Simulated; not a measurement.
## W2CS2 MXene monolayer in a perpendicular field

Wanted: the out-of-plane response of the W2CS2 MXene monolayer. A positive field points along +c.

Method: plane-wave DFT, PBE-D3(BJ), built-in PAW (set soft_1); PAW set soft_1.

### Step 1. The starting structure

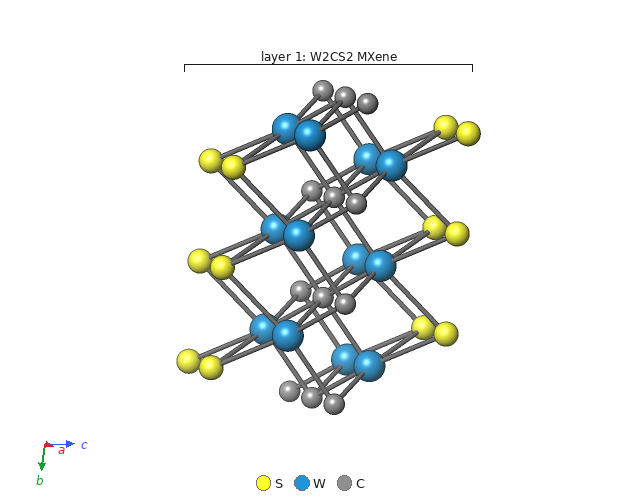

Start, viewed from the side, with the c axis across the page; sulfur yellow, tungsten blue, carbon grey. 2×3×1 cells are drawn. Some periodic images of atoms are drawn too.

The cell holds 5 atoms: 2 S, 2 W and 1 C. Its edges and angles: a = 3.125 Å, b = 3.125 Å, c = 42.950 Å, α = 90.0°, β = 90.0°, γ = 120.0°. Vacuum lies along c.

### Step 2. Relaxation

The starting cell is a guess, so the in-plane lattice and the atoms are relaxed first, with the slab cut off from its images along the normal.

File input.yaml:

```yaml
crystal:
  lattice:
    - [3.125408, 0.0, 0.0]
    - [-1.562704, 2.7066827252, 0.0]
    - [0.0, 0.0, 42.9500848997]
  atoms:
    - { symbol: S, position: [0.3333333333, 0.6666666667, 0.4307325595] }
    - { symbol: W, position: [0.6666666667, 0.3333333333, 0.4712875368] }
    - { symbol: C, position: [0.0, 0.0, 0.5] }
    - { symbol: W, position: [0.3333333333, 0.6666666667, 0.5287124632] }
    - { symbol: S, position: [0.6666666667, 0.3333333333, 0.5692674405] }
  periodic: [true, true, false]
kpoints:
  mp_grid: { grid: [12, 12, 1] }
hamiltonian:
  xc: pbe
  dispersion: d3bj
  pseudopotentials: { kind: paw, paw: { folder: soft_1 } }
scf:
  occupations: { method: fermi_dirac, width: 0.05 }
  convergence: { dr2_threshold: 1.0e-09 }
relax:
  f_tol: 0.004
  max_steps: 90
  cell: {}
output:
  write_potential: true
  write_density: true
  volumetric_format: npy
```

On the command line:

```sh
> dft run input.yaml --threads 2 --pin off --max-ram 3072MiB --backend cpu --events-out ev --progress --plain --runs-dir out
```

Numbers of over 12 decimals in the logs are rounded to 6 here.

The program printed:

```text
Warning: relax.cell: scf.convergence.dr2_threshold = 1e-9 eV is looser than the 1.96536856803e-10 eV advised for a relaxation that steers and ends on the stress (1e-10 eV for each atom of the cell: 5, times the square of relax.cell.stress_2d_tol = 0.05 N/m over 16.0 Å (the atoms' height at the walk's start and 5 Å past either face), 3.135e-2 GPa, over a crystal's default 0.05). What an SCF threshold leaves in a stress goes as its square root, and in the free energy as the threshold itself, and one threshold admits the most on a small cell: [figures from the program's tests cut] Set scf.convergence.dr2_threshold to 1.96536856803e-10 eV or tighter. [rest of the remark cut]
Engine: dft, aarch64-unknown-linux-gnu
Pseudopotentials: kind: paw
Pseudopotential: S, paw, valence charge 6, recommended cutoff 420 eV (normal), soft_1/S.paw
Pseudopotential: W, paw, valence charge 14, recommended cutoff 420 eV (normal), soft_1/W.paw
Pseudopotential: C, paw, valence charge 4, recommended cutoff 420 eV (normal), soft_1/C.paw
Functional definition: PBE
  parameter kappa = 0.804
  parameter beta = 0.066725
  exchange = pbe_x(kappa = kappa, mu = beta*pi^2/3)
  correlation = pbe_c(beta = beta)
Crystal: 5 atoms, lattice volume = 363.336 Å³
Basis set: ecut = 420 eV, 7067 PW (Γ), exchange–correlation on 48×48×576 points (8 copies of the dense FFT grid, shifted against one another)
Bands: 27, of which v1, the nominal top of the filled ones, is band 22 counted from 1 (21 counted from 0)
Symmetry: 12 space group operations
Space group: P-3m1 (ITA 164), of the structure as read, at distance tolerance 7.1e-5 Å
k-points: 19 of 144
Non-local potential: S, projectors of the file, l = 0: 2, l = 1: 2, l = 2: 1
Non-local potential: W, projectors of the file, l = 0: 3, l = 1: 2, l = 2: 2, l = 3: 1
Non-local potential: C, projectors of the file, l = 0: 2, l = 1: 2, l = 2: 1
PAW form: soft (Blöchl's): semilocal exchange-correlation on the pseudo side does not see the compensation charge
PAW one-centre angular grid: S, 110 points (default); XC on 64 Gauss nodes
PAW one-centre angular grid: W, 590 points (default); XC on 64 Gauss nodes
PAW one-centre angular grid: C, 110 points (default); XC on 64 Gauss nodes
Initial density: superposition of atomic densities (neutral atoms: chi_scale 0, normalization atom)
Initial wavefunctions: pseudopotential atomic-orbital guess
Functional: x = pbe(κ = 0.804, μ = 0.219515), c = pbe(β = 0.066725)
SCF iter   1: F=—  HF=-22831.981530 eV  |F-HF|=—  |Δ(HF+E_count)|=         —  Δρ=4.10e-2  dr2=9.83e0  ethr=3.10e-3  ⟨swp⟩=14.8  Hψ=4178  notcnv=0
preconditioner: auto → LDOS  [metal: Δε(μ)=0.037 eV  Ē_g=8.272 eV  σ=0.050 eV  W_gap=0.18  n_scr=26 (ndim 8)  ℏωp=10.3 eV  f_vac=0.770  D(μ)=3.22/eV (n_scr^D=16)  β→1.0]
SCF iter   2: F=—  HF=-22829.693805 eV  |F-HF|=—  |Δ(HF+E_count)|=    2.29e0  Δρ=1.21e-2  dr2=5.54e-1  ethr=3.10e-3  ⟨swp⟩=5.1  Hψ=1729  notcnv=0  defer=1
SCF iter   3: F=—  HF=-22829.668259 eV  |F-HF|=—  |Δ(HF+E_count)|=   2.55e-2  Δρ=5.77e-3  dr2=2.29e-1  ethr=1.26e-3  ⟨swp⟩=5.4  Hψ=1787  notcnv=0
SCF iter   4: F=—  HF=-22829.607418 eV  |F-HF|=—  |Δ(HF+E_count)|=   6.08e-2  Δρ=2.41e-3  dr2=2.81e-2  ethr=5.21e-4  ⟨swp⟩=3.2  Hψ=1041  notcnv=0
SCF iter   5: F=—  HF=-22829.601638 eV  |F-HF|=—  |Δ(HF+E_count)|=   5.78e-3  Δρ=4.14e-4  dr2=9.43e-4  ethr=6.38e-5  ⟨swp⟩=3.8  Hψ=1469  notcnv=0
SCF iter   6: F=—  HF=-22829.601610 eV  |F-HF|=—  |Δ(HF+E_count)|=   2.73e-5  Δρ=9.43e-5  dr2=2.35e-5  ethr=2.14e-6  ⟨swp⟩=3.2  Hψ=1078  notcnv=0
SCF iter   7: F=—  HF=-22829.601681 eV  |F-HF|=—  |Δ(HF+E_count)|=   7.04e-5  Δρ=2.35e-5  dr2=5.03e-6  ethr=5.34e-8  ⟨swp⟩=4.0  Hψ=1314  notcnv=0
SCF iter   8: F=—  HF=-22829.601677 eV  |F-HF|=—  |Δ(HF+E_count)|=   4.02e-6  Δρ=5.84e-6  dr2=2.08e-7  ethr=1.14e-8  ⟨swp⟩=3.7  Hψ=1087  notcnv=0
SCF iter   9: F=—  HF=-22829.601674 eV  |F-HF|=—  |Δ(HF+E_count)|=   2.60e-6  Δρ=1.31e-6  dr2=8.87e-9  ethr=4.73e-10  ⟨swp⟩=4.2  Hψ=1379  notcnv=0
SCF iter  10: F=-22829.601674 eV  HF=-22829.601674 eV  |F-HF|=4.92e-9  |Δ(HF+E_count)|=   2.28e-8  Δρ=1.91e-7  dr2=9.86e-11  ethr=2.27e-12  ⟨swp⟩=15.3  Hψ=5329  notcnv=0
SCF 1 converged in 10 iterations: F = -22829.601674 eV  dr2 = 9.86e-11
  greatest PAW one-centre occupation: 0.999 electrons in one spin orbital (limit 2), on the W atom at site 3 (counted from 0), in its partial waves of l = 0
relax step   1: F+E_penalty+E_count = -22829.60167431 eV  Δ(F+E_penalty+E_count) = +0.000e0 eV  max|allowed force component| = 1.324e0 eV/Å  Δτ_max = 0.0000 Å  P = -2.862 N/m  Ω = 363.336 Å³  fix = [c, alpha, beta]  reactions: c -0.000 N/m  (10 SCF iters, accepted)
Crystal: 5 atoms, lattice volume = 368.594 Å³
Basis set: ecut = 420 eV, 7127 PW (Γ), exchange–correlation on 48×48×576 points (8 copies of the dense FFT grid, shifted against one another)
Initial density: handed on by an earlier stage of this run
Initial wavefunctions: those handed on with the density
iter 1 solved again at ethr=4.39e-4 eV; its pass at ethr=3.10e-3 eV (dr2=1.93e-1 eV) is discarded
SCF iter   1: F=—  HF=-22829.939854 eV  |F-HF|=—  |Δ(HF+E_count)|=         —  Δρ=6.01e-3  dr2=1.91e-1  ethr=4.39e-4  ⟨swp⟩=2.4  Hψ=5465  notcnv=0
preconditioner: auto → LDOS  [metal: Δε(μ)=0.077 eV  Ē_g=7.997 eV  σ=0.050 eV  W_gap=0.36  n_scr=26 (ndim 8)  ℏωp=10.2 eV  f_vac=0.785  D(μ)=1.40/eV (n_scr^D=10)  β→1.0]
SCF iter   2: F=—  HF=-22829.941847 eV  |F-HF|=—  |Δ(HF+E_count)|=   1.99e-3  Δρ=3.13e-3  dr2=2.17e-1  ethr=4.34e-4  ⟨swp⟩=4.2  Hψ=1032  notcnv=0
SCF iter   3: F=—  HF=-22829.916928 eV  |F-HF|=—  |Δ(HF+E_count)|=   2.49e-2  Δρ=7.24e-4  dr2=4.70e-3  ethr=4.34e-4  ⟨swp⟩=3.9  Hψ=1116  notcnv=0
SCF iter   4: F=—  HF=-22829.916712 eV  |F-HF|=—  |Δ(HF+E_count)|=   2.16e-4  Δρ=1.70e-4  dr2=1.96e-4  ethr=1.07e-5  ⟨swp⟩=3.7  Hψ=1137  notcnv=0
SCF iter   5: F=—  HF=-22829.916714 eV  |F-HF|=—  |Δ(HF+E_count)|=   2.02e-6  Δρ=7.30e-5  dr2=4.42e-5  ethr=4.46e-7  ⟨swp⟩=4.0  Hψ=1364  notcnv=0
SCF iter   6: F=—  HF=-22829.916668 eV  |F-HF|=—  |Δ(HF+E_count)|=   4.56e-5  Δρ=1.83e-5  dr2=1.92e-6  ethr=1.00e-7  ⟨swp⟩=3.2  Hψ=1024  notcnv=0
SCF iter   7: F=—  HF=-22829.916663 eV  |F-HF|=—  |Δ(HF+E_count)|=   5.52e-6  Δρ=8.79e-6  dr2=3.10e-7  ethr=4.37e-9  ⟨swp⟩=3.3  Hψ=1256  notcnv=0
SCF iter   8: F=—  HF=-22829.916663 eV  |F-HF|=—  |Δ(HF+E_count)|=   7.51e-8  Δρ=2.65e-6  dr2=2.96e-8  ethr=7.05e-10  ⟨swp⟩=3.4  Hψ=1080  notcnv=0
SCF iter   9: F=-22829.916663 eV  HF=-22829.916663 eV  |F-HF|=1.08e-8  |Δ(HF+E_count)|=   3.28e-8  Δρ=4.33e-7  dr2=4.69e-10  ethr=2.27e-12  ⟨swp⟩=13.3  Hψ=5879  notcnv=0
[...]
SCF iter   7: F=—  HF=-22829.927417 eV  |F-HF|=—  |Δ(HF+E_count)|=   1.78e-6  Δρ=3.41e-6  dr2=2.27e-8  ethr=7.46e-10  ⟨swp⟩=3.8  Hψ=1317  notcnv=0
SCF iter   8: F=—  HF=-22829.927418 eV  |F-HF|=—  |Δ(HF+E_count)|=   6.93e-7  Δρ=7.26e-7  dr2=1.09e-9  ethr=5.17e-11  ⟨swp⟩=3.7  Hψ=1346  notcnv=0
SCF iter   9: F=-22829.927418 eV  HF=-22829.927418 eV  |F-HF|=1.07e-8  |Δ(HF+E_count)|=   8.11e-8  Δρ=1.28e-7  dr2=3.81e-11  ethr=2.27e-12  ⟨swp⟩=13.4  Hψ=4722  notcnv=0
SCF 3 converged in 9 iterations: F = -22829.927418 eV  dr2 = 3.81e-11
relax step   3: F+E_penalty+E_count = -22829.92741762 eV  Δ(F+E_penalty+E_count) = -1.075e-2 eV  max|allowed force component| = 1.406e0 eV/Å  Δτ_max = 0.1932 Å  P = +7.553 N/m  Ω = 390.556 Å³  energy of the carried Pulay correction = -3.275e-3 eV  fix = [c, alpha, beta]  reactions: c +0.000 N/m  (9 SCF iters, accepted)
[...]
relax step   4: F+E_penalty+E_count = -22830.09683266 eV  Δ(F+E_penalty+E_count) = -1.694e-1 eV  max|allowed force component| = 5.331e-2 eV/Å  Δτ_max = 0.1046 Å  P = +0.194 N/m  Ω = 390.111 Å³  energy of the carried Pulay correction = -3.223e-3 eV  fix = [c, alpha, beta]  reactions: c +0.000 N/m  (9 SCF iters, accepted)
[...]
relax step   5: F+E_penalty+E_count = -22830.09693897 eV  Δ(F+E_penalty+E_count) = -1.063e-4 eV  max|allowed force component| = 4.249e-3 eV/Å  Δτ_max = 0.0014 Å  P = +0.028 N/m  Ω = 390.495 Å³  energy of the carried Pulay correction = -3.268e-3 eV  fix = [c, alpha, beta]  reactions: c +0.000 N/m  (6 SCF iters, accepted)
[...]
relax step   6: F+E_penalty+E_count = -22830.09693835 eV  Δ(F+E_penalty+E_count) = +6.167e-7 eV  max|allowed force component| = 1.592e-4 eV/Å  Δτ_max = 0.0003 Å  P = +0.001 N/m  Ω = 390.516 Å³  energy of the carried Pulay correction = -3.270e-3 eV  fix = [c, alpha, beta]  reactions: c +0.000 N/m  (4 SCF iters, accepted)
[...]
relax step   7: F+E_penalty+E_count = -22830.10156448 eV  Δ(F+E_penalty+E_count) = -4.626e-3 eV  max|allowed force component| = 7.741e-4 eV/Å  Δτ_max = 0.0000 Å  P = +0.064 N/m  Ω = 390.516 Å³  fix = [c, alpha, beta]  reactions: c +0.000 N/m  stress off target by 6.39e-2 N/m on what of the cell is left free  SCF on the basis re-selected at this cell (its energy is not comparable with the rows above)  (6 SCF iters)
[...]
relax step   8: F+E_penalty+E_count = -22830.10154756 eV  Δ(F+E_penalty+E_count) = +1.693e-5 eV  max|allowed force component| = 2.180e-3 eV/Å  Δτ_max = 0.0009 Å  P = -0.003 N/m  Ω = 390.741 Å³  energy of the carried Pulay correction = -2.756e-5 eV  fix = [c, alpha, beta]  reactions: c -0.000 N/m  (5 SCF iters, accepted)
iter 1 solved again at ethr=6.04e-7 eV; its pass at ethr=3.10e-3 eV (dr2=2.66e-4 eV) is discarded
SCF iter   1: F=—  HF=-22830.101496 eV  |F-HF|=—  |Δ(HF+E_count)|=         —  Δρ=3.07e-6  dr2=3.09e-8  ethr=6.04e-7  ⟨swp⟩=6.6  Hψ=6974  notcnv=0
eigensolver tolerance schedule: the retry pair's looser diagonalisation over-reported the residual by 8589.20 of it (diagonalisation noise at an unbounded share of the residual, at the tolerance the schedule requests for it); recorded, not acted on — ethr = c·dr2/N_el stays at c = 1.0e-1
SCF iter   2: F=—  HF=-22830.101573 eV  |F-HF|=—  |Δ(HF+E_count)|=   7.72e-5  Δρ=3.56e-6  dr2=1.55e-7  ethr=7.03e-11  ⟨swp⟩=6.8  Hψ=2436  notcnv=0
SCF iter   3: F=—  HF=-22830.101573 eV  |F-HF|=—  |Δ(HF+E_count)|=   1.47e-8  Δρ=1.20e-6  dr2=1.15e-8  ethr=7.03e-11  ⟨swp⟩=4.1  Hψ=1174  notcnv=0
SCF iter   4: F=—  HF=-22830.101573 eV  |F-HF|=—  |Δ(HF+E_count)|=   3.06e-7  Δρ=5.08e-7  dr2=2.41e-9  ethr=2.62e-11  ⟨swp⟩=3.3  Hψ=1005  notcnv=0
SCF iter   5: F=-22830.101573 eV  HF=-22830.101573 eV  |F-HF|=3.70e-8  |Δ(HF+E_count)|=   2.67e-7  Δρ=2.02e-7  dr2=3.36e-10  ethr=2.27e-12  ⟨swp⟩=15.1  Hψ=5395  notcnv=0
SCF 9 converged in 5 iterations: F = -22830.101573 eV  dr2 = 3.36e-10
relax step   9: F+E_penalty+E_count = -22830.10157310 eV  Δ(F+E_penalty+E_count) = -2.554e-5 eV  max|allowed force component| = 2.168e-3 eV/Å  Δτ_max = 0.0000 Å  P = -0.003 N/m  Ω = 390.741 Å³  fix = [c, alpha, beta]  reactions: c -0.000 N/m  stress off target by 3.29e-3 N/m on what of the cell is left free  SCF on the basis re-selected at this cell (its energy is not comparable with the rows above)  (5 SCF iters)
basis re-selected at this cell: Δ(F+E_penalty+E_count) = -2.554e-5 eV, ΔP = +0.000 N/m vs the last step (what re-selecting the basis moved, of the pressure what is left beyond the Pulay correction that the steps carried, after the strain that the cell walked since its last selection, with what the two solves' SCF thresholds leave and, on support functions, any second-order correction that the steps lacked; it is no m [...]
WARN: The output density's exchange-correlation potential varies sharply where the density is thin. Do not read a vacuum level from v_tot or v_xc, or from such a field of the output density. On a cell that repeats whose density bears no net charge and no dipole along the vacuum's axis use v_es (v_loc + v_h of the components); under efield.dipole_correction with no amplitude use v_es + v_field, which holds any externa [...]
SCF converged after 5 iterations
Free energy (F): -22830.101573 eV
Harris-Foulkes:  -22830.101573 eV  (|F-HF|=3.70e-8)
Internal energy: -22830.087736 eV  (E = F + TS)
E sigma→0 (E₀):  -22830.094655 eV
Entropy (-TS):   -0.013837 eV (-2.767 meV/atom)
Fermi energy:    -4.999733 eV
--- Per-component energies (eV) ---
  E_band       = -1172.019068
  E_kinetic    = 1143.344168
  E_local      = -170466.791160  (includes V_loc(G=0)·N_el)
  E_nonlocal   = 41.757109
  E_hartree    = 84573.695968
  E_xc         = -760.923485
  E_vxc        = -687.131035  (∫ρ·V_xc dr)
  E_paw        = -18472.081590  (= ΣΔE_a)
  E_vpaw       = -350.588375  (= ΣTr[D̂ρ^β])
  E_aug_tail   = 0.000307  (compensation charges beyond the density's cutoff)
  E_ewald      = 81112.646872
  E_disp       = -1.735924  (pairwise vdW)
  E_smearing   = -0.013837  (= −TS)
  E_closure    = -0.000000  (closes the sum)
  Σ components = -22830.101573   (vs F -22830.101573, Δ=0.00e0)
--- Forces (eV/Å), atoms counted from 1 ---
  atom   1  S      0.00000000     0.00000000    -0.00055064
  atom   2  W      0.00000000    -0.00000000     0.00216842
  atom   3  C     -0.00000000    -0.00000000     0.00000000
  atom   4  W      0.00000000     0.00000000    -0.00216842
  atom   5  S     -0.00000000    -0.00000000     0.00055064
  max |Σ_I F_I| component: 3.82e-17 eV/Å
--- 2D stress c σ (N/m, compression-positive) ---
       -0.003292       0.000000       0.000000
        0.000000      -0.003292       0.000000
        0.000000       0.000000      -0.000000
  P = ½ c Tr σ = -0.0033 N/m
--- Band table (eV; the first three rows and the last of 19) ---
  k-point 0: bands = [... 18 lower, -7.5703, -7.5703, -6.1542, -5.6921, -5.6921, -4.3394, -4.3394, -3.9193, ... 1 higher]
  k-point 1: bands = [... 18 lower, -7.7990, -7.4188, -6.6019, -5.6446, -5.4526, -4.3118, -4.1470, -3.5109, ... 1 higher]
  k-point 2: bands = [... 18 lower, -7.7880, -7.5432, -7.2556, -5.6852, -5.1762, -4.1541, -3.5723, -3.5615, ... 1 higher]
  k-point 18: bands = [... 18 lower, -9.2835, -9.2835, -5.7808, -5.7808, -5.5345, -3.3878, -3.3878, -2.6799, ... 1 higher]
  the weakly bound empty levels are not read free of the cell's end (no_gap_told)
--- Relaxed structure (7 steps of the walk, 7 accepted, 2 SCFs on fresh bases) ---
  F+E_penalty+E_count = -22830.10157310 eV   max|allowed force component| = 2.168e-3 eV/Å   (the final SCF, on the basis selected at the relaxed cell)
  cell:  # Å, volume = 390.7406 Å³
    - [3.241133, 0.0, 0]
    - [-1.620567, 2.806904, 0]
    - [0, 0, 42.9500848997]
  atoms:
    - { symbol: S, position: [0.333333, 0.666667, 0.437335] }
    - { symbol: W, position: [0.666667, 0.333333, 0.475084] }
    - { symbol: C, position: [0, 0, 0.500000] }
    - { symbol: W, position: [0.333333, 0.666667, 0.524916] }
    - { symbol: S, position: [0.666667, 0.333333, 0.562665] }
```

It took 50 s on 2 threads of Arm Neoverse V2, shared host; peak memory 0.67 GiB; 99 s of CPU time.

The steps of the relaxation:

```
step  energy less that of the first step (eV)  largest force component (eV/Å)  volume (Å³)
   1                                   0.0000                          1.3244       363.34
   2                                  -0.3150                          1.4649       368.59
   3                                  -0.3257                          1.4064       390.56
   4                                  -0.4952                          0.0533       390.11
   5                                  -0.4953                          0.0042       390.50
   6                                  -0.4953                          0.0002       390.52
  7*                                  -0.4999                          0.0008       390.52
   8                                  -0.4999                          0.0022       390.74
  9*                                  -0.4999                          0.0022       390.74
```

Relaxation steps marked * repeat the geometry before them on a plane-wave basis chosen anew for their cell, so energy and pressure can jump there.

The run keeps the 12 symmetry operations that it works with, so distortions that break them were not tested.

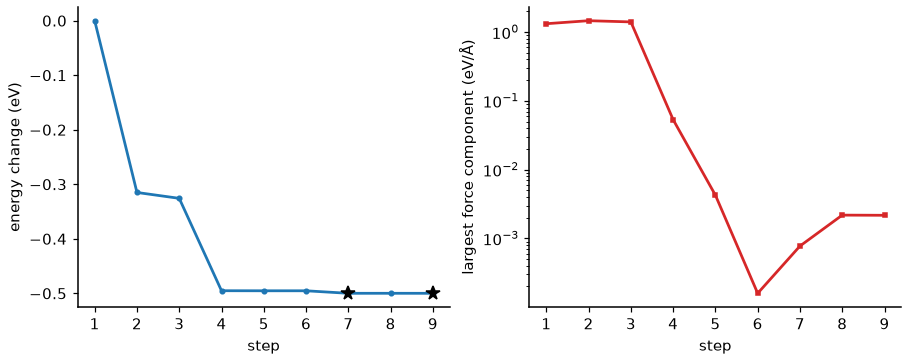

Energy and largest force along the relaxation. Stars mark steps on a basis chosen anew.

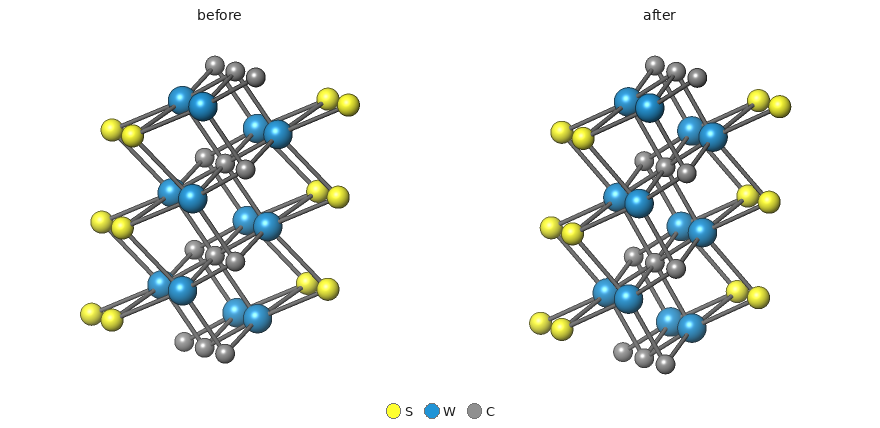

The structure before and after the relaxation, drawn at the same scale.

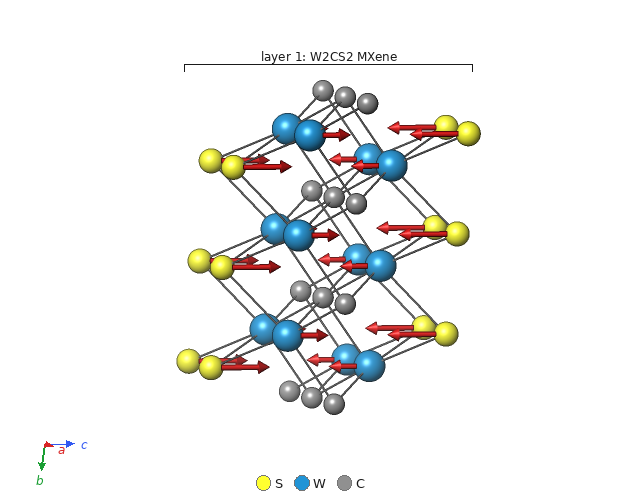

Displacements in the relaxation, exaggerated, measured against the changing cell; the longest in the cell stands for 0.28 Å. 2×3×1 cells are drawn. Some periodic images of atoms are drawn too.

```
cell as run  before  after  change
      a (Å)   3.125  3.241  +3.7 %
      b (Å)   3.125  3.241  +3.7 %
```

The atoms that moved most (Å, along periodic axes as changes of fractional coordinates times the final cell, across vacuum about the mean position):

```
atom     dx     dy      dz  length
  S5  0.000  0.000  -0.284   0.284
  S1  0.000  0.000   0.284   0.284
  W4  0.000  0.000  -0.163   0.163
  W2  0.000  0.000   0.163   0.163
```

Final coordinates:

```cif
data_structure
_symmetry_space_group_name_H-M 'P 1'
_symmetry_Int_Tables_number 1
_cell_length_a 3.2411
_cell_length_b 3.2411
_cell_length_c 42.9501
_cell_angle_alpha 90.000
_cell_angle_beta 90.000
_cell_angle_gamma 120.000
_cell_volume 390.74
loop_
_atom_site_label
_atom_site_type_symbol
_atom_site_fract_x
_atom_site_fract_y
_atom_site_fract_z
_atom_site_occupancy
S1 S 0.33333 0.66667 0.43734 1
W2 W 0.66667 0.33333 0.47508 1
C3 C 0.00000 0.00000 0.50000 1
W4 W 0.33333 0.66667 0.52492 1
S5 S 0.66667 0.33333 0.56266 1
```

Numbers from this step:

```yaml
energy_at_zero_smearing: -22830.0947 eV
```

The lattice constant a goes from 3.125 to 3.241 Å.

(Part 1 of 2 ends here.)

[Logs are printed without paths, hosts, clocks, repeated set-up lines and the standing remarks that a program may print on its own settings, such as how far it seeks lower states.]

[Hosts, paths, dates, database ids (printed as entryN), source tags and the programs' standing remarks are cut or masked in the printed files.]

[Maps of the electrostatic potential energy from the program leave out the sawtooth potential of an applied field or a dipole correction, so their vacuum need not be flat; planar profiles and work functions include it.]
